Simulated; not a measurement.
# B3F2: a trial structure relaxed

The task: take a trial cell of B3F2 to zero force and stress.

Method: DFT PBE, scalar-relativistic, plane waves, PAW.

## Step 1: The starting structure

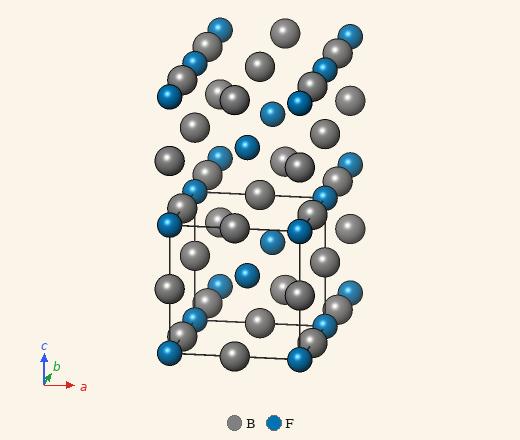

The starting structure, seen slightly off an axis (boron grey, fluorine blue). 1×2×2 cells are drawn. Atoms on the faces are drawn again on the opposite ones.

As a file:

```xyz
5
Lattice="3.8479 0.0000 0.0000 0.0000 3.8479 0.0000 0.0000 0.0000 3.8479" Properties=species:S:1:pos:R:3 pbc="T T T"
B     1.9239    0.0000    0.0000
B     0.0000    1.9239    0.0000
B     0.0000    0.0000    1.9239
F     0.0000    0.0000    0.0000
F     1.9239    1.9239    1.9239
```

The cell is invented: random cell by space group and Wyckoff sites (Pm-3m, No. 221). Lengths come from tabulated atomic sizes and are only a guess.

## Step 2: A first look at the guess

input.yaml reads:

```yaml
crystal:
  lattice:
    - [3.84789538, 0.0, 0.0]
    - [0.0, 3.84789538, 0.0]
    - [0.0, 0.0, 3.84789538]
  atoms:
    - { symbol: B, position: [0.5, 0.0, 0.0] }
    - { symbol: B, position: [0.0, 0.5, 0.0] }
    - { symbol: B, position: [0.0, 0.0, 0.5] }
    - { symbol: F, position: [0.0, 0.0, 0.0] }
    - { symbol: F, position: [0.5, 0.5, 0.5] }
basis:
  ecutwfc: 420
kpoints:
  mp_grid: { grid: [4, 4, 4] }
hamiltonian:
  xc: pbe
scf:
  occupations: { method: gaussian, width: 0.1 }
  lower_state_search: "off"
output:
  forces: true
  stress: true
  eigenvalues: true
```

On the command line:

```
$ dft run input.yaml --threads 1 --pin off --max-ram 2560MiB --backend cpu --events-out ev --progress --plain --runs-dir out
```

The log of the run, shortened:

```text
[...]
SCF converged after 7 iterations
Free energy (F): -2068.482840 eV
[...]
E sigma→0 (E₀):  -2068.471583 eV
Entropy (-TS):   -0.022514 eV (-4.503 meV/atom)
Fermi energy:    4.530041 eV
[...]
--- Forces (eV/Å), atoms counted from 1 ---
  atom   1  B     -0.00000000    -0.00000000     0.00000000
  atom   2  B      0.00000000    -0.00000000    -0.00000000
  atom   3  B      0.00000000     0.00000000    -0.00000000
  atom   4  F     -0.00000000     0.00000000     0.00000000
  atom   5  F      0.00000000    -0.00000000    -0.00000000
[...]
--- Stress (GPa, compression-positive) ---
       14.653167       0.000000       0.000000
       -0.000000      14.653167       0.000000
        0.000000       0.000000      14.653167
  P = ⅓ Tr σ = 14.6532 GPa (146.532 kbar)
--- Band table (eV; the first three rows and the last of 10) ---
  k-point 0: bands = ["-22.2697", "-17.5900", "-4.8844", "-4.8844", "-4.8844", "-2.5887", "0.7139", "0.7139", "0.7139", "1.9145", "1.9145", "6.4777", "6.4777", "6.4777", "7.7059", "7.7059", "7.7059"]
[...]
```

Wall time 0.6 s (1 thread of Intel Xeon Platinum 8488C (Sapphire Rapids), shared host); peak memory 0.34 GiB.

From the probe: pressure 14.7 GPa, largest force 0.00 eV/Å, gap on this mesh none (metal). A guess like this is first relaxed loosely on the coarse mesh.

## Step 3: Spin check on a coarse mesh

input.yaml: that of step 2 with these lines changed.

```diff
@@ -9,4 +9,4 @@
     - { symbol: B, position: [0.0, 0.0, 0.5] }
-    - { symbol: F, position: [0.0, 0.0, 0.0] }
-    - { symbol: F, position: [0.5, 0.5, 0.5] }
+    - { symbol: F, position: [0.0, 0.0, 0.0], spin: 1.0 }
+    - { symbol: F, position: [0.5, 0.5, 0.5], spin: 1.0 }
 basis:
@@ -24 +24,4 @@
   eigenvalues: true
+  populations: true
+magnetization:
+  spin_polarized: true
```

On the command line:

```
$ dft run input.yaml --threads 1 --pin off --max-ram 2560MiB --backend cpu --events-out ev --progress --plain --runs-dir out
```

The log of the run, shortened:

```text
[...]
SCF converged after 22 iterations
Magnetization: -0.0003 μB (11.4998 up, 11.5002 down)
Absolute magnetization: 0.0003 μB (∫|ρ↑−ρ↓|, with the PAW one-centre terms)
Spin contamination: 0.0000 ħ² per cell (⟨S²⟩ above its minimum at these occupations)
[...]
  k-point 0 ↑: bands = ["-22.2698", "-17.5900", "-4.8845", "-4.8845", "-4.8845", "-2.5887", "0.7139", "0.7139", "0.7139", "1.9145", "1.9145", "6.4777", "6.4777", "6.4777", "7.7060", "7.7060", "7.7060", "11.8070"]
[...]
--- Löwdin populations: 5 sites ---
  site symbol       q [e]    m [muB]
     0      B      2.8220    -0.0001
     1      B      2.8220    -0.0001
     2      B      2.8220    -0.0001
     3      F      7.1026    -0.0000
     4      F      7.3517    -0.0000
  spilling = 0.003461 (of n_electrons = 23.000000)
```

Run time: 2.8 s. Hardware: 1 thread of Intel Xeon Platinum 8488C (Sapphire Rapids), shared host; peak memory 0.34 GiB.

Per atom:

```csv
atom,Löwdin electrons
B1,2.82
B2,2.82
B3,2.82
F4,7.10
F5,7.35
```

The same cell is solved with trial moments on F. The largest site moment that stays is 0.00 μB and the cell's total 0.00 μB. The workflow keeps spin only above 0.25 μB on a site, so the next run goes without spin.

[end of part 1 of 3]
